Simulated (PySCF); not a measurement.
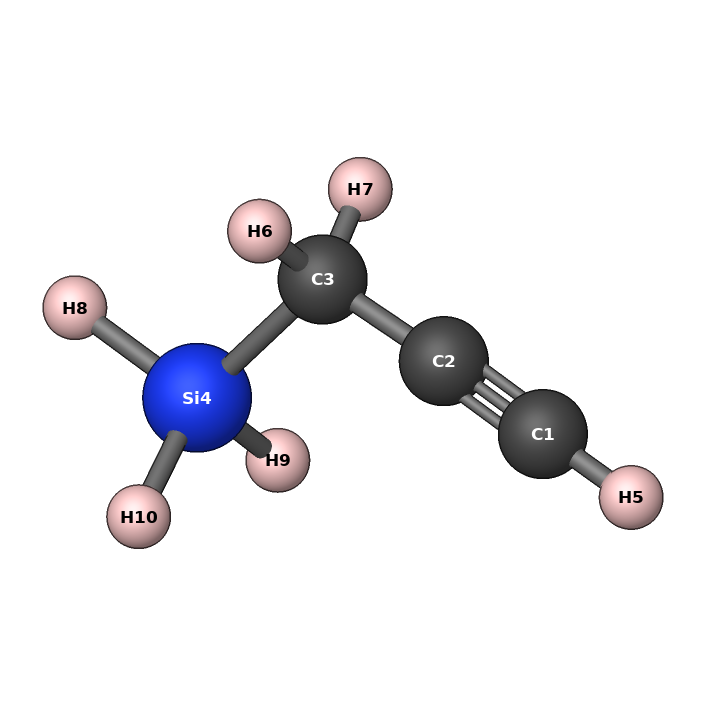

The questions are on isotropic NMR shieldings of the C atoms. The geometry was computed by an optimisation with PBE0-D3(BJ)/def2-SVP. No frequency run is at hand to confirm it as a minimum. Properties computed with GIAO B97-2/pcSseg-2 NMR shielding, non-relativistic, gas phase (PySCF 2.14.0).

List the isotropic NMR shieldings of the C atoms.

```json
{"atom": "C1", "σ (ppm)": "111.9"}
{"atom": "C2", "σ (ppm)": "100.1"}
{"atom": "C3", "σ (ppm)": "183.0"}
```

The B97-2/pcSseg-2 NMR shielding run behind this (10 atoms in its input) took 35 s (wall time) on one thread of Arm Neoverse N1, with a peak memory of 0.99 GiB. The host was shared, so the time is rough.
